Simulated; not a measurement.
# Al4SbP3: the cell at several levels of theory

Aim: relax Al4SbP3 as one 8-atom ordering (Cm) on the wurtzite lattice with PBE and r2SCAN and see how far the functionals disagree on the cell. This is a trial cell built on a prototype, not taken from a measured structure, and it needn't be the compound's ground state.

Program: an electronic-structure code. PAW datasets, plane waves, zero pressure. No spin polarisation and no zero-point or thermal motion; the cell was built from a prototype and may be hypothetical.

## 1. The system as given

This is the cell as the run starts from it, not yet at rest; its lengths are not the crystal's.

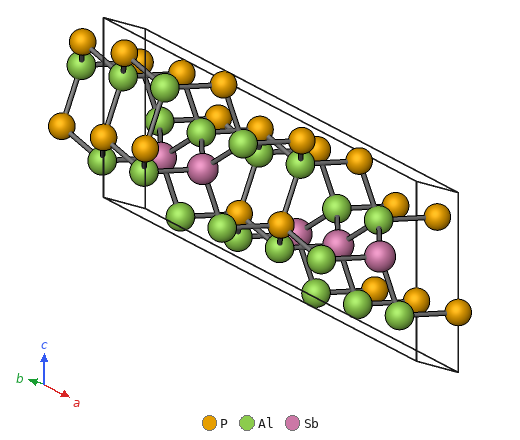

The cell seen slightly off an axis (phosphorus amber, aluminium green, antimony pink). 1×2×1 conventional cells are drawn.

Coordinates:

```cif
data_structure
_symmetry_space_group_name_H-M 'Cm'
_symmetry_Int_Tables_number 8
_cell_length_a 13.9511
_cell_length_b 3.7738
_cell_length_c 6.5364
_cell_angle_alpha 90.000
_cell_angle_beta 117.938
_cell_angle_gamma 90.000
_cell_volume 304.02
loop_
_atom_site_label
_atom_site_type_symbol
_atom_site_symmetry_multiplicity
_atom_site_Wyckoff_symbol
_atom_site_fract_x
_atom_site_fract_y
_atom_site_fract_z
_atom_site_occupancy
P1 P 2 a 0.00000 0.00000 0.33333 1
P2 P 2 a 0.75000 0.50000 0.91667 1
Al1 Al 2 a 0.81250 0.00000 0.14583 1
Al2 Al 2 a 0.56250 0.50000 0.72917 1
P3 P 2 a 0.00000 0.50000 0.83333 1
Sb1 Sb 2 a 0.75000 0.00000 0.41667 1
Al3 Al 2 a 0.81250 0.50000 0.64583 1
Al4 Al 2 a 0.56250 0.00000 0.22917 1
```

## 2. PBE: cell and atoms

The input, input.yaml:

```yaml
crystal:
  lattice:
    - [6.975536893, -1.8868827737, 0.0]
    - [6.975536893, 1.8868827737, 0.0]
    - [-3.0624108134, 0.0, 5.7745613886]
  atoms:
    - { symbol: P, position: [1.0, 1.0, 0.6666666667] }
    - { symbol: P, position: [0.75, 0.75, 0.0833333333] }
    - { symbol: Al, position: [0.1875, 0.1875, 0.8541666667] }
    - { symbol: Al, position: [0.9375, 0.9375, 0.2708333333] }
    - { symbol: P, position: [0.5, 0.5, 0.1666666667] }
    - { symbol: Sb, position: [0.25, 0.25, 0.5833333333] }
    - { symbol: Al, position: [0.6875, 0.6875, 0.3541666667] }
    - { symbol: Al, position: [0.4375, 0.4375, 0.7708333333] }
kpoints:
  mp_grid: { grid: [6, 6, 4] }
hamiltonian:
  xc: pbe
scf:
  occupations: { method: fermi_dirac, width: 0.02 }
relax:
  f_tol: 0.005
  cell: {}
```

The run is started by

```console
dft run input.yaml --threads 4 --pin off --max-ram 6451MiB --backend cpu --events-out ev --progress --plain --runs-dir out
```

What it wrote:

```text
Warning: RAYON_NUM_THREADS=4 ignored (pool sized by the plan → 4); use --threads N
Engine: dft, aarch64-unknown-linux-gnu
Pseudopotentials: kind: paw
Pseudopotential: P, paw, valence charge 5, recommended cutoff 420 eV (normal), P.paw
Pseudopotential: Al, paw, valence charge 3, recommended cutoff 420 eV (normal), Al.paw
Pseudopotential: Sb, paw, valence charge 15, recommended cutoff 420 eV (normal), Sb.paw
Functional definition: PBE
  parameter kappa = 0.804
  parameter beta = 0.06672455060314922
  exchange = pbe_x(kappa = kappa, mu = beta*pi^2/3)
  correlation = pbe_c(beta = beta)
Crystal: 8 atoms, lattice volume = 152.010 Å³
Basis set: ecut = 420 eV, 2981 PW (Γ), exchange–correlation on 100×100×90 points (8 copies of the dense FFT grid, shifted against one another)
Bands: 29, of which v1, the nominal top of the filled ones, is band 21 counted from 1 (20 counted from 0)
Symmetry: 2 space group operations
Space group: Cm (ITA 8), of the structure as read, at distance tolerance 5.3e-5 Å
k-points: 47 of 144 (time reversal used)
Non-local potential: P, projectors of the file, l = 0: 2, l = 1: 2, l = 2: 2
Non-local potential: Al, projectors of the file, l = 0: 2, l = 1: 2, l = 2: 1
Non-local potential: Sb, projectors of the file, l = 0: 2, l = 1: 2, l = 2: 2, l = 3: 2
PAW form: soft (Blöchl's): semilocal exchange-correlation on the pseudo side does not see the compensation charge
PAW one-centre angular grid: P, 110 points (default); XC on 64 Gauss nodes
PAW one-centre angular grid: Al, 110 points (default); XC on 64 Gauss nodes
PAW one-centre angular grid: Sb, 590 points (default); XC on 64 Gauss nodes
Initial density: superposition of atomic densities (neutral atoms: chi_scale 0, normalization atom), corrected by the library's trained network
Initial wavefunctions: pseudopotential atomic-orbital guess
Functional: x = pbe(κ = 0.804, μ = 0.2195149727645171), c = pbe(β = 0.06672455060314922)
SCF iter   1: F=—  HF=-10902.536819 eV  |F-HF|=—  |Δ(HF+E_count)|=         —  Δρ=1.20e-3  dr2=5.22e-3  ethr=1.77e-3  ⟨swp⟩=10.4  Hψ=8746  notcnv=0  defer=4
preconditioner: auto → Resta (q_TF=auto, 2.202 Å⁻¹)  ε∞=4.8  [insulator: Δε(μ)=1.395 eV  Ē_g=8.773 eV  σ=0.020 eV  W_gap=1.00  n_scr=34 (ndim 8)  ℏωp=17.0 eV  f_vac=0.000  D(μ)=0.00/eV (n_scr^D=0)  ε∞_Penn≈4.8]
SCF iter   2: F=—  HF=-10902.538185 eV  |F-HF|=—  |Δ(HF+E_count)|=   1.37e-3  Δρ=6.50e-4  dr2=1.26e-3  ethr=1.24e-5  ⟨swp⟩=3.2  Hψ=3236  notcnv=0  defer=140
SCF iter   3: F=—  HF=-10902.538186 eV  |F-HF|=—  |Δ(HF+E_count)|=   9.57e-7  Δρ=1.80e-4  dr2=7.67e-5  ethr=3.00e-6  ⟨swp⟩=2.2  Hψ=1819  notcnv=0  defer=140
SCF iter   4: F=—  HF=-10902.538067 eV  |F-HF|=—  |Δ(HF+E_count)|=   1.19e-4  Δρ=6.08e-5  dr2=6.69e-6  ethr=1.83e-7  ⟨swp⟩=2.7  Hψ=2384  notcnv=0  defer=140
SCF iter   5: F=—  HF=-10902.538071 eV  |F-HF|=—  |Δ(HF+E_count)|=   3.43e-6  Δρ=1.51e-5  dr2=4.69e-7  ethr=1.59e-8  ⟨swp⟩=2.4  Hψ=2023  notcnv=0  defer=140
SCF iter   6: F=-10902.538071 eV  HF=-10902.538071 eV  |F-HF|=1.78e-8  |Δ(HF+E_count)|=   3.32e-7  Δρ=3.49e-6  dr2=2.14e-8  ethr=2.38e-10  ⟨swp⟩=5.0  Hψ=4901  notcnv=0
SCF 1 converged in 6 iterations: F = -10902.538071 eV  dr2 = 2.14e-8
relax step   1: F+E_penalty+E_count = -10902.53807089 eV  Δ(F+E_penalty+E_count) = +0.000e0 eV  max|allowed force component| = 3.821e0 eV/Å  Δτ_max = 0.0000 Å  P = +22.124 GPa  Ω = 152.010 Å³  (6 SCF iters, dr2 threshold 1.00e-7 eV, accepted)
Crystal: 8 atoms, lattice volume = 173.694 Å³
Basis set: ecut = 420 eV, 3433 PW (Γ), exchange–correlation on 100×100×90 points (8 copies of the dense FFT grid, shifted against one another)
Initial density: handed on by an earlier stage of this run
Initial wavefunctions: those handed on with the density
iter 1 solved again at ethr=5.53e-4 eV; its pass at ethr=3.10e-3 eV (dr2=2.32e-1 eV) is discarded
SCF iter   1: F=—  HF=-10905.004434 eV  |F-HF|=—  |Δ(HF+E_count)|=         —  Δρ=9.34e-3  dr2=2.32e-1  ethr=5.53e-4  ⟨swp⟩=1.9  Hψ=10252  notcnv=0
preconditioner: auto → Resta (q_TF=auto, 2.153 Å⁻¹)  ε∞=4.8  [insulator: Δε(μ)=1.025 eV  Ē_g=8.202 eV  σ=0.020 eV  W_gap=1.00  n_scr=34 (ndim 8)  ℏωp=15.9 eV  f_vac=0.007  D(μ)=0.00/eV (n_scr^D=0)  ε∞_Penn≈4.8]
SCF iter   2: F=—  HF=-10904.973682 eV  |F-HF|=—  |Δ(HF+E_count)|=   3.08e-2  Δρ=5.54e-3  dr2=7.47e-2  ethr=5.53e-4  ⟨swp⟩=2.3  Hψ=1801  notcnv=0
SCF iter   3: F=—  HF=-10904.972963 eV  |F-HF|=—  |Δ(HF+E_count)|=   7.19e-4  Δρ=1.07e-3  dr2=3.15e-3  ethr=1.78e-4  ⟨swp⟩=3.5  Hψ=2458  notcnv=0  defer=1
SCF iter   4: F=—  HF=-10904.975260 eV  |F-HF|=—  |Δ(HF+E_count)|=   2.30e-3  Δρ=2.72e-4  dr2=2.26e-4  ethr=7.49e-6  ⟨swp⟩=2.1  Hψ=2489  notcnv=0  defer=38
SCF iter   5: F=—  HF=-10904.975427 eV  |F-HF|=—  |Δ(HF+E_count)|=   1.67e-4  Δρ=8.41e-5  dr2=1.74e-5  ethr=5.38e-7  ⟨swp⟩=2.1  Hψ=2131  notcnv=0  defer=38
SCF iter   6: F=—  HF=-10904.975454 eV  |F-HF|=—  |Δ(HF+E_count)|=   2.63e-5  Δρ=2.23e-5  dr2=1.43e-6  ethr=4.15e-8  ⟨swp⟩=2.0  Hψ=2318  notcnv=0  defer=38
SCF iter   7: F=-10904.975455 eV  HF=-10904.975455 eV  |F-HF|=9.26e-8  |Δ(HF+E_count)|=   1.01e-6  Δρ=6.04e-6  dr2=1.16e-7  ethr=1.90e-9  ⟨swp⟩=5.0  Hψ=4748  notcnv=0
SCF 2 converged in 7 iterations: F = -10904.975455 eV  dr2 = 1.16e-7
relax step   2: F+E_penalty+E_count = -10904.97545468 eV  Δ(F+E_penalty+E_count) = -2.437e0 eV  max|allowed force component| = 2.047e-1 eV/Å  Δτ_max = 0.1874 Å  P = +4.271 GPa  Ω = 173.694 Å³  energy of the carried Pulay correction = -5.436e-3 eV  (7 SCF iters, dr2 threshold 8.00e-7 eV, accepted)
Crystal: 8 atoms, lattice volume = 180.653 Å³
Basis set: ecut = 420 eV, 3509 PW (Γ), exchange–correlation on 100×100×90 points (8 copies of the dense FFT grid, shifted against one another)
iter 1 solved again at ethr=3.19e-5 eV; its pass at ethr=3.10e-3 eV (dr2=1.34e-2 eV) is discarded
SCF iter   1: F=—  HF=-10905.098535 eV  |F-HF|=—  |Δ(HF+E_count)|=         —  Δρ=2.22e-3  dr2=1.32e-2  ethr=3.19e-5  ⟨swp⟩=3.4  Hψ=9283  notcnv=0
preconditioner: auto → Resta (q_TF=auto, 2.139 Å⁻¹)  ε∞=4.8  [insulator: Δε(μ)=0.954 eV  Ē_g=8.058 eV  σ=0.020 eV  W_gap=1.00  n_scr=38 (ndim 8)  ℏωp=15.6 eV  f_vac=0.000  D(μ)=0.00/eV (n_scr^D=0)  ε∞_Penn≈4.8]
SCF iter   2: F=—  HF=-10905.095693 eV  |F-HF|=—  |Δ(HF+E_count)|=   2.84e-3  Δρ=1.25e-3  dr2=4.29e-3  ethr=3.15e-5  ⟨swp⟩=1.3  Hψ=1423  notcnv=0
SCF iter   3: F=—  HF=-10905.095200 eV  |F-HF|=—  |Δ(HF+E_count)|=   4.93e-4  Δρ=2.17e-4  dr2=1.31e-4  ethr=1.02e-5  ⟨swp⟩=2.3  Hψ=2306  notcnv=0
SCF iter   4: F=—  HF=-10905.095192 eV  |F-HF|=—  |Δ(HF+E_count)|=   7.08e-6  Δρ=5.73e-5  dr2=1.17e-5  ethr=3.13e-7  ⟨swp⟩=2.0  Hψ=2073  notcnv=0
SCF iter   5: F=—  HF=-10905.095207 eV  |F-HF|=—  |Δ(HF+E_count)|=   1.45e-5  Δρ=1.83e-5  dr2=8.93e-7  ethr=2.79e-8  ⟨swp⟩=2.0  Hψ=2115  notcnv=0
SCF iter   6: F=-10905.095208 eV  HF=-10905.095208 eV  |F-HF|=3.15e-8  |Δ(HF+E_count)|=   6.98e-7  Δρ=4.44e-6  dr2=4.57e-8  ethr=1.90e-9  ⟨swp⟩=5.0  Hψ=4714  notcnv=0
SCF 3 converged in 6 iterations: F = -10905.095208 eV  dr2 = 4.57e-8
relax step   3: F+E_penalty+E_count = -10905.09520769 eV  Δ(F+E_penalty+E_count) = -1.198e-1 eV  max|allowed force component| = 9.148e-2 eV/Å  Δτ_max = 0.0246 Å  P = +1.017 GPa  Ω = 180.653 Å³  energy of the carried Pulay correction = -7.031e-3 eV  (6 SCF iters, dr2 threshold 8.00e-7 eV, accepted)
[... 10 lines left out ...]
relax step   4: F+E_penalty+E_count = -10905.10425823 eV  Δ(F+E_penalty+E_count) = -9.051e-3 eV  max|allowed force component| = 2.281e-2 eV/Å  Δτ_max = 0.0148 Å  P = +0.056 GPa  Ω = 182.998 Å³  energy of the carried Pulay correction = -7.554e-3 eV  (5 SCF iters, dr2 threshold 8.00e-7 eV, accepted)
[... 9 lines left out ...]
relax step   5: F+E_penalty+E_count = -10905.10434325 eV  Δ(F+E_penalty+E_count) = -8.502e-5 eV  max|allowed force component| = 8.147e-3 eV/Å  Δτ_max = 0.0036 Å  P = -0.010 GPa  Ω = 183.144 Å³  energy of the carried Pulay correction = -7.586e-3 eV  (4 SCF iters, dr2 threshold 4.25e-8 eV, accepted)
[... 8 lines left out ...]
relax step   6: F+E_penalty+E_count = -10905.10436499 eV  Δ(F+E_penalty+E_count) = -2.174e-5 eV  max|allowed force component| = 1.648e-3 eV/Å  Δτ_max = 0.0014 Å  P = -0.000 GPa  Ω = 183.120 Å³  energy of the carried Pulay correction = -7.581e-3 eV  (4 SCF iters, dr2 threshold 4.15e-9 eV, accepted)
[... 9 lines left out ...]
relax step   7: F+E_penalty+E_count = -10905.12343082 eV  Δ(F+E_penalty+E_count) = -1.907e-2 eV  max|allowed force component| = 1.893e-3 eV/Å  Δτ_max = 0.0000 Å  P = +0.141 GPa  Ω = 183.120 Å³  stress off target by 1.48e-1 GPa  SCF on the basis re-selected at this cell (its energy is not comparable with the rows above)  (5 SCF iters)
[... 10 lines left out ...]
relax step   8: F+E_penalty+E_count = -10905.12352469 eV  Δ(F+E_penalty+E_count) = -9.387e-5 eV  max|allowed force component| = 1.874e-3 eV/Å  Δτ_max = 0.0005 Å  P = +0.003 GPa  Ω = 183.474 Å³  energy of the carried Pulay correction = -6.672e-5 eV  (4 SCF iters, dr2 threshold 5.50e-8 eV, accepted)
iter 1 solved again at ethr=6.89e-7 eV; its pass at ethr=3.10e-3 eV (dr2=2.89e-4 eV) is discarded
SCF iter   1: F=—  HF=-10905.123579 eV  |F-HF|=—  |Δ(HF+E_count)|=         —  Δρ=4.61e-6  dr2=4.50e-8  ethr=6.89e-7  ⟨swp⟩=4.0  Hψ=12442  notcnv=0
eigensolver tolerance schedule: the retry pair's looser diagonalisation over-reported the residual by 6420.58 of it (diagonalisation noise at an unbounded share of the residual, at the tolerance the schedule requests for it); recorded, not acted on — ethr = c·dr2/N_el stays at c = 1.0e-1
preconditioner: auto → Resta (q_TF=auto, 2.134 Å⁻¹)  ε∞=4.7  [insulator: Δε(μ)=0.989 eV  Ē_g=8.008 eV  σ=0.020 eV  W_gap=1.00  n_scr=38 (ndim 8)  ℏωp=15.5 eV  f_vac=0.000  D(μ)=0.00/eV (n_scr^D=0)  ε∞_Penn≈4.7]
SCF iter   2: F=—  HF=-10905.123592 eV  |F-HF|=—  |Δ(HF+E_count)|=   1.28e-5  Δρ=2.72e-6  dr2=1.80e-8  ethr=1.07e-10  ⟨swp⟩=4.1  Hψ=3555  notcnv=0
SCF iter   3: F=—  HF=-10905.123592 eV  |F-HF|=—  |Δ(HF+E_count)|=   1.83e-8  Δρ=1.73e-6  dr2=7.66e-9  ethr=4.29e-11  ⟨swp⟩=2.0  Hψ=1944  notcnv=0
SCF iter   4: F=—  HF=-10905.123592 eV  |F-HF|=—  |Δ(HF+E_count)|=   1.58e-8  Δρ=6.19e-7  dr2=7.57e-10  ethr=1.82e-11  ⟨swp⟩=2.0  Hψ=2115  notcnv=0
SCF iter   5: F=—  HF=-10905.123592 eV  |F-HF|=—  |Δ(HF+E_count)|=  3.15e-10  Δρ=4.38e-7  dr2=3.84e-10  ethr=1.80e-12  ⟨swp⟩=2.6  Hψ=2010  notcnv=0
SCF iter   6: F=-10905.123592 eV  HF=-10905.123592 eV  |F-HF|=3.27e-11  |Δ(HF+E_count)|=  3.64e-12  Δρ=1.74e-7  dr2=5.63e-11  ethr=1.00e-12  ⟨swp⟩=3.7  Hψ=5280  notcnv=0
SCF 9 converged in 6 iterations: F = -10905.123592 eV  dr2 = 5.63e-11
relax step   9: F+E_penalty+E_count = -10905.12359231 eV  Δ(F+E_penalty+E_count) = -6.762e-5 eV  max|allowed force component| = 1.871e-3 eV/Å  Δτ_max = 0.0000 Å  P = +0.003 GPa  Ω = 183.474 Å³  stress off target by 6.76e-3 GPa  SCF on the basis re-selected at this cell (its energy is not comparable with the rows above)  (6 SCF iters)
basis re-selected at this cell: Δ(F+E_penalty+E_count) = -6.762e-5 eV, ΔP = +0.000 GPa vs the last step (what re-selecting the basis moved, of the pressure what is left beyond the Pulay correction that the steps carried, after the strain that the cell walked since its last selection, with what the two solves' SCF thresholds leave and, on support functions, any second-order correction that the steps lacked; it is no measure of the basis error at this ecutwfc). This SCF's stress stands 6.76e-3 GPa from its target on what of the cell is left free (relax.cell.stress_tol is 5.00e-2 GPa) and its largest allowed force component is 1.87e-3 eV/Å (relax.f_tol is 5.00e-3 eV/Å): within both
SCF converged after 6 iterations
Free energy (F): -10905.123592 eV
Harris-Foulkes:  -10905.123592 eV  (|F-HF|=3.27e-11)
Internal energy: -10905.123592 eV  (E = F + TS)
E sigma→0 (E₀):  -10905.123592 eV
Fermi energy:    6.388865 eV
--- Per-component energies (eV) ---
  E_band       = -193.990753
  E_kinetic    = 507.938929
  E_local      = -2467.373342  (includes V_loc(G=0)·N_el)
  E_nonlocal   = 506.969953
  E_hartree    = 1093.587096
  E_xc         = -480.678955
  E_vxc        = -392.777302  (∫ρ·V_xc dr)
  E_paw        = -8155.221495  (= ΣΔE_a)
  E_vpaw       = -535.922973  (= ΣTr[D̂ρ^β])
  E_aug_tail   = -0.000001  (compensation charges beyond the density's cutoff)
  E_ewald      = -1910.345778
  E_smearing   = -0.000000  (= −TS)
  E_closure    = 0.000000  (closes the sum)
  Σ components = -10905.123592   (vs F -10905.123592, Δ=0.00e0)
--- Forces (eV/Å), atoms counted from 1 ---
  atom   1  P      0.00119176    -0.00000000     0.00187113
  atom   2  P     -0.00129440     0.00000000     0.00049464
  atom   3  Al    -0.00145837    -0.00000000    -0.00110759
  atom   4  Al     0.00074892     0.00000000    -0.00054893
  atom   5  P      0.00024056    -0.00000000    -0.00111582
  atom   6  Sb     0.00005624     0.00000000    -0.00062462
  atom   7  Al     0.00061832    -0.00000000     0.00022410
  atom   8  Al    -0.00010298     0.00000000     0.00080731
  max |Σ_I F_I| component: 2.26e-7 eV/Å
--- Stress (GPa, compression-positive) ---
        0.002548       0.000000       0.000961
        0.000000       0.006763      -0.000000
        0.000959      -0.000000       0.000884
  P = ⅓ Tr σ = 0.0034 GPa (0.034 kbar)
--- Relaxed structure (7 steps of the walk, 7 accepted, 2 SCFs on fresh bases) ---
  F+E_penalty+E_count = -10905.12359231 eV   max|allowed force component| = 1.871e-3 eV/Å   (the final SCF, on the basis selected at the relaxed cell)
  cell:  # Å, volume = 183.4736 Å³
    - [7.444504491810699, -2.0049858394522944, 0.025851304684131757]
    - [7.444504491810699, 2.0049858394522944, 0.025851304684131757]
    - [-3.246897186219503, 0.0, 6.134782080877024]
  atoms:
    - { symbol: P, position: [1.0051513422599887, 1.0051513422599887, 0.6720631321136336] }
    - { symbol: P, position: [0.7502574126082634, 0.7502574126082634, 0.085399541976932] }
    - { symbol: Al, position: [0.18702356460009448, 0.18702356460009448, 0.8717807844937369] }
    - { symbol: Al, position: [0.9366870623232015, 0.9366870623232015, 0.27380772881649185] }
    - { symbol: P, position: [0.4938391238924851, 0.4938391238924851, 0.1622347932261281] }
    - { symbol: Sb, position: [0.25156879206200733, 0.25156879206200733, 0.5816471070114501] }
    - { symbol: Al, position: [0.6752589042763866, 0.6752589042763866, 0.3218387928810226] }
    - { symbol: Al, position: [0.45021379797757255, 0.45021379797757255, 0.7812281194806049] }
```

It took 43 s on 4 threads of Arm Neoverse V1, shared host; peak memory 0.62 GiB.

Ionic steps:

```csv
step,energy change (meV/atom),largest force (eV/Å),pressure (GPa),volume (Å³/atom)
1,0.0,3.8208,22.12,19.001
2,-304.7,0.2047,4.27,21.712
3,-319.6,0.0915,1.02,22.582
4,-320.8,0.0228,0.06,22.875
5,-320.8,0.0081,-0.01,22.893
6,-320.8,0.0016,0.00,22.890
7,-323.2,0.0019,0.14,22.890
8,-323.2,0.0019,0.00,22.934
9,-323.2,0.0019,0.00,22.934
```

Step 7 solves the same cell on a plane-wave basis chosen anew, so the energy can jump there without a move.

The table lists every geometry solved, with passes on a fresh basis, whose energies don't compare exactly with the rows above.

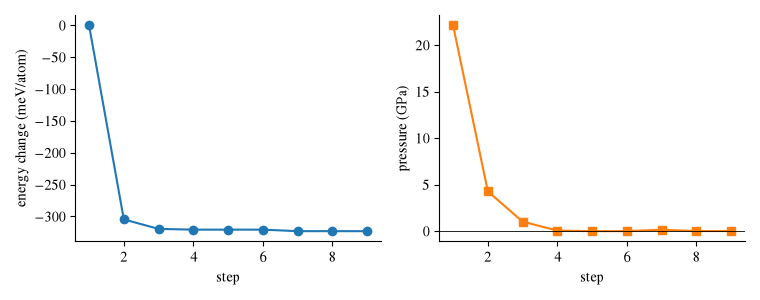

How energy and pressure fell into place.

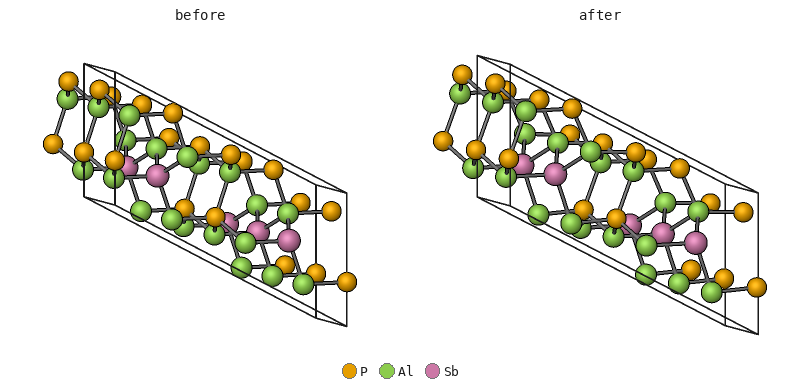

Before and after, at one scale.

|  | before | after | change |
| --- | --- | --- | --- |
| a (Å) | 13.951 | 14.889 | +6.72 % |
| b (Å) | 3.774 | 4.010 | +6.26 % |
| c (Å) | 6.536 | 6.941 | +6.19 % |
| β (°) | 117.938 | 117.692 | -0.21 % |
| volume (Å³/atom) | 19.001 | 22.934 | +20.70 % |
| shortest distance (Å) | 2.311 | 2.376 | +2.80 % |
| space group | Cm | Cm | same |

(Part 1 of 2 ends here.)
